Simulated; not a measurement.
H4OSi···H (doublet)

Input file:

```
crystal:
  periodic: [false, false, false]
  atoms:
    - {symbol: H, position_ang: [-0.629666, -1.511225, -0.050721]}
    - {symbol: O, position_ang: [-0.229517, -1.083265, 0.706993]}
    - {symbol: Si, position_ang: [0.334931, 0.451857, 0.507143]}
    - {symbol: H, position_ang: [-1.014024, -0.617850, -2.558958]}
    - {symbol: H, position_ang: [-0.750310, 1.390374, 0.108618]}
    - {symbol: H, position_ang: [0.889875, 0.853445, 1.819761]}
    - {symbol: H, position_ang: [1.398812, 0.516665, -0.532735]}
basis:
  gaussian: {orbitals: def2-TZVPP}
magnetization: {spin_polarized: true, initial_magnetization: 1}
hamiltonian: {xc: pbe0, dispersion: d4}
output: {orbitals: {seedname: orbitals}}
```

Run with:

```sh
dft run in.yaml --threads 2 --pin off --events-out ev --progress --plain --max-ram 4352MiB
```

The reactant side of a reaction path; geometry: PBE0-D4/def2-TZVP.

Computed with UKS PBE0-D4/def2-TZVPP.

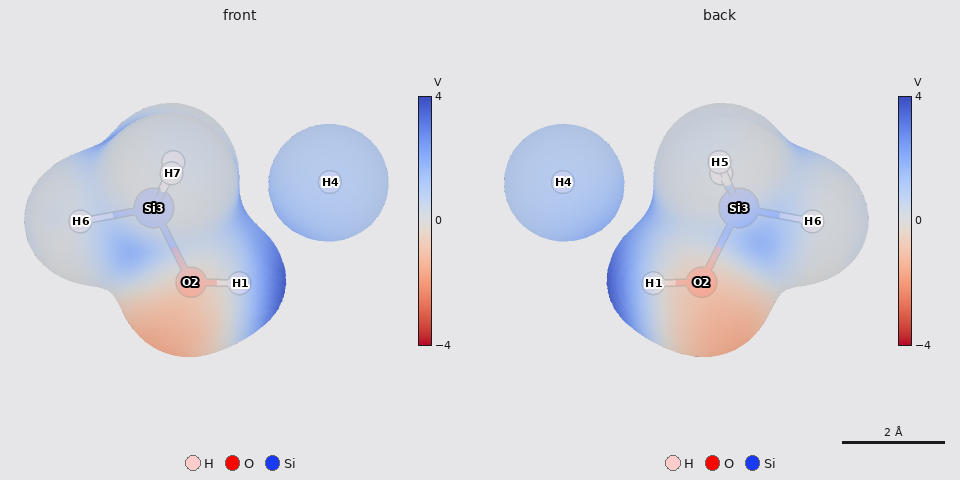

Figure 1. The electrostatic potential painted on the density surface at 0.004 e/bohr³, seen from the front and from behind; red is negative and blue positive.

Describe the electrostatic potential map.

The most negative region (about −1.5 V) lies over O2, the most positive (about +3.5 V) over H1. O2 is a likely acceptor of a hydrogen bond.

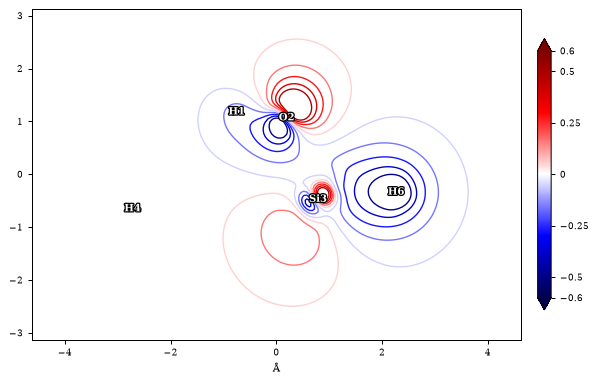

Figure 2. The HOMO−1 (β) on the plane of atoms H1, O2 and Si3 (values in Å⁻³ᐟ²; the overall sign is arbitrary).

Describe this orbital and give its energy.

It lies mainly on Si3 (about 35 %), H6 (about 25 %), O2 (about 20 %), H5 (about 10 %) and H7 (about 10 %). Its energy is −9.32 eV.

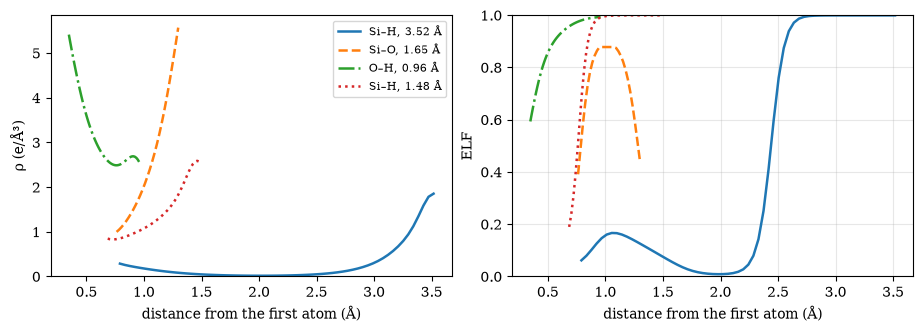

Figure 3. Electron density and ELF along straight lines between neighbouring atoms. The curves leave out the atomic cores.

What can be read from the curves?

Si3···H4 (3.52 Å): the density falls to about 0.02 e/Å³ on the way; the ELF dips to about 0 between them (a weak contact between the two molecules).
Si–O (1.65 Å): ρ is about 1.2 e/Å³ halfway; the ELF peaks at about 0.90 between the atoms; a shared but strongly polarised pair.
O–H (0.96 Å): ρ at the midpoint is about 3.8 e/Å³; the ELF climbs to about 1 towards the hydrogen, as it does in any bond to H; an ordinary covalent bond to hydrogen.
Si–H (1.48 Å): ρ is about 0.83 e/Å³ halfway; the ELF climbs to about 1 towards the hydrogen.

The PBE0-D4/def2-TZVPP run behind this (7 atoms in its input) took 1.8 s of wall time on 2 threads of Intel Xeon Platinum 8488C. The host was shared, so the time is rough. The program was a development build.
